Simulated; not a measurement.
## 1T-BiTeI monolayer: dipole of the cell against applied field, fitted and tested on a withheld row

System: 1T-BiTeI monolayer, 1 I, 1 Bi and 1 Te in the cell. Cell as run: a = 4.284, b = 4.284, c = 21.743 Å, angles 90.0, 90.0, 120.0°, 3 atoms. From the study “1T-BiTeI monolayer in a perpendicular field”.

Method: plane-wave DFT, LDA, built-in PAW; response to a field along the normal, atoms held. Semilocal functionals give gaps that are too small, and excitons are not included. The field series itself is without spin-orbit coupling.

Computed values, one withheld:

```
applied field (V/Å)  dipole of the cell (e·Å)
               -0.3                   -0.1334
               -0.1                   -0.0269
                  0                    0.0263
                0.1                         ?
                0.5                    0.2918
```

**Question.** What dipole of the cell should the row at applied field = 0.1 V/Å hold? Fit a suitable law to the other rows.

**Law.** In a weak field the induced dipole is proportional to the field, so the points should lie on a straight line whose intercept is the permanent dipole. In symbols, p = c0 + c1 F, with dipole of the cell in e·Å.

**Fit.** Least squares on 4 rows: the means are 0.025 for F and 0.03945 for the value; the sums about the means are Sxx = 0.3475 and Sxy = 0.184665. So c1 = Sxy/Sxx = 0.53141 and c0 = 0.03945 − c1 × 0.025 = 0.026165.

```
applied field (V/Å)  computed       fit  computed − fit
               -0.3   -0.1334  -0.13326        -0.00014
               -0.1   -0.0269  -0.02698         0.00008
                  0    0.0263   0.02617         0.00013
                0.5    0.2918   0.29187        -0.00007
```

The slope, 0.531 e Å²/V, is the response of the cell; times 14.40 eV Å it is a polarisability volume α of 7.65 Å³. Over the cell's area of 15.89 Å², 4πα/A = 6.05 Å, which in a slab model is d (1 − 1/ε).

**Prediction.** At applied field = 0.1 V/Å the law predicts 0.07931 e·Å. The computed value is 0.0794 e·Å, 0.00009 above the prediction (0.1 % of it). The row lies between fitted rows, so this is an interpolation. The miss is about equal to the rms residual of the fit, 0.00011.

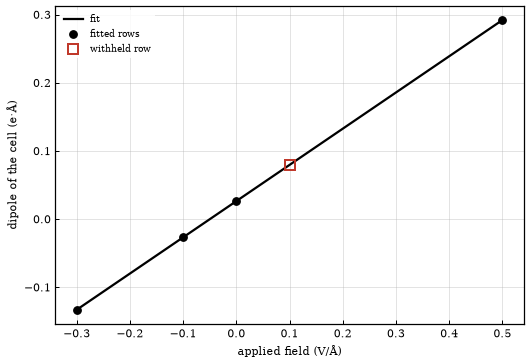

The rows, the fitted law and the withheld row.

Measured cost of this study's runs, whether or not they are used above (LDA, BiTeI, 3 atoms, k-mesh 12×12×1, cutoff 420 eV), all on 4 threads of Arm Neoverse V2, shared host:

| run | runs | wall time |
| --- | --- | --- |
| SCF, bands and DOS | 2 | 16 s each |
| SCF and bands | 3 | 13 s each |

[Logs are printed without paths, hosts, clocks, repeated set-up lines and the standing remarks that a program may print on its own settings, such as how far it seeks lower states.]

[Hosts, paths, dates, database ids (printed as entryN), source tags and the programs' standing remarks are cut or masked in the printed files.]

[Maps of the electrostatic potential energy from the program leave out the sawtooth potential of an applied field or a dipole correction, so their vacuum need not be flat; planar profiles and work functions include it.]
